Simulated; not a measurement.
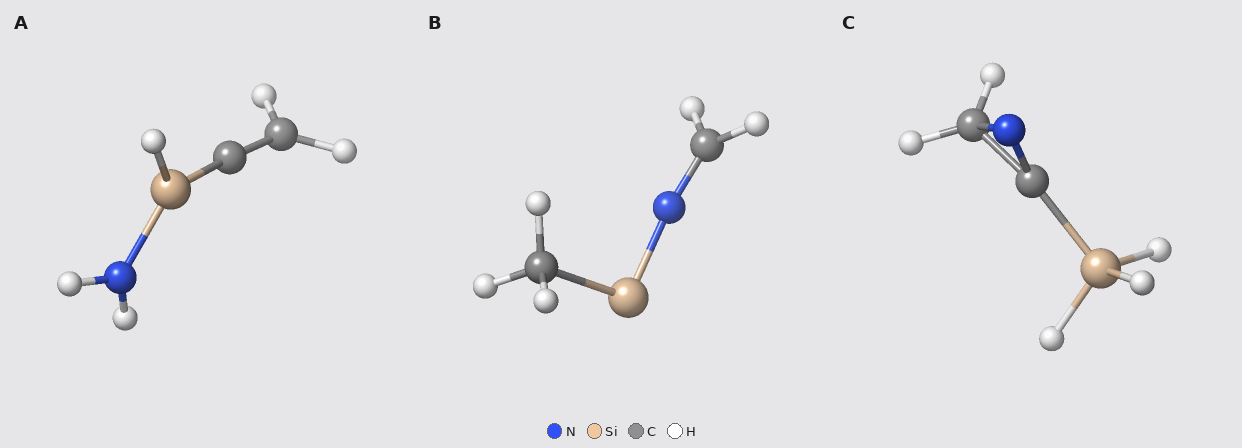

3 stationary structures of one formula. Geometries: PBE0-D4/def2-TZVP. Electronic energies: RHF-CCSD(T) (frozen core)/def2-TZVPP, without zero-point energy. No frequency run is at hand to confirm each as a minimum. Each is one conformer, not always the lowest.

Which structure is the most stable?

Answer. B is lowest; A lies 16.2 kcal/mol above it, C lies 27.1 kcal/mol above it.

Run times: 3 timed runs behind this (CCSD(T)/def2-TZVPP) needed 61 to 77 s of wall time each, on 2 threads of Arm Neoverse V1 or Intel Xeon Platinum 8259CL. Shared hosts; development build.
